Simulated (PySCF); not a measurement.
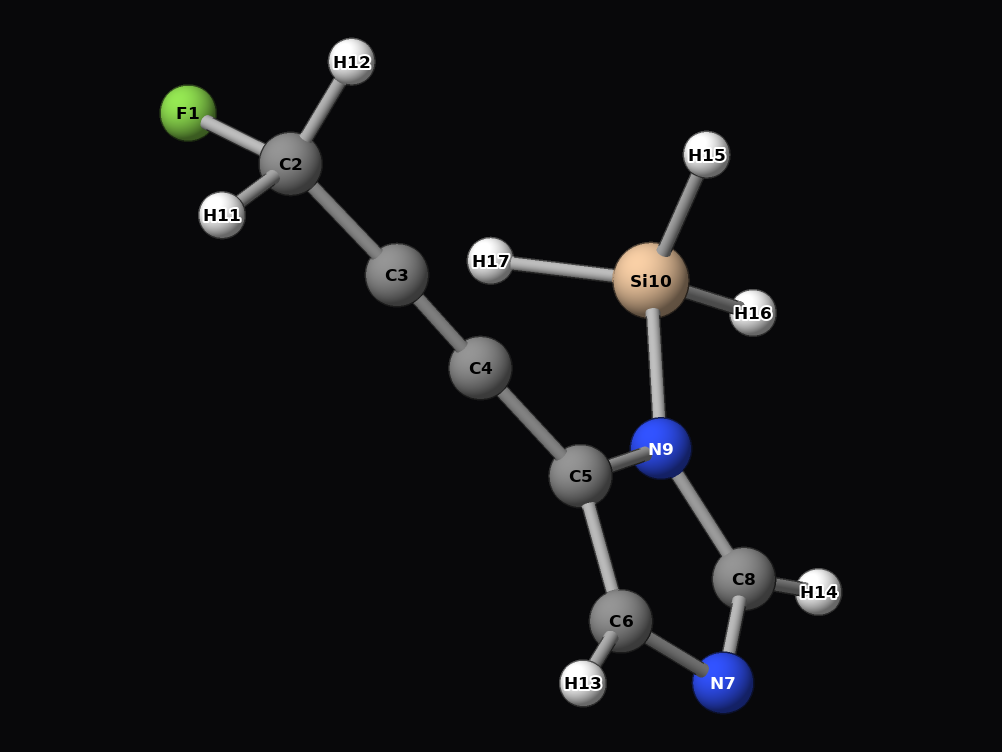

The questions are on Hirshfeld charges. Computed geometry: GFN2-xTB optimisation. No frequency run is at hand to confirm it as a minimum. Method: PBE0/pcSseg-1, gas phase (PySCF 2.14.0).

Give the Hirshfeld charges atom by atom.

```tsv
atom	value (e)
F1	−0.12
C2	0.04
C3	−0.05
C4	−0.05
C5	0.02
C6	−0.02
N7	−0.20
C8	0.05
N9	−0.10
Si10	0.39
H11	0.06
H12	0.06
H13	0.06
H14	0.06
H15	−0.07
H16	−0.06
H17	−0.06
```

The geometry is semi-empirical. Around Si such bond lengths and angles can be off by a tenth of an ångström or more and by several degrees, and values that hang on the shape move with them.

Run time: the PBE0/pcSseg-1 NMR shielding run behind this (17 atoms in its input) took 72 s on one thread of Arm Neoverse N1, with a peak memory of 0.94 GiB. The host was shared with other jobs, which can slow a run.
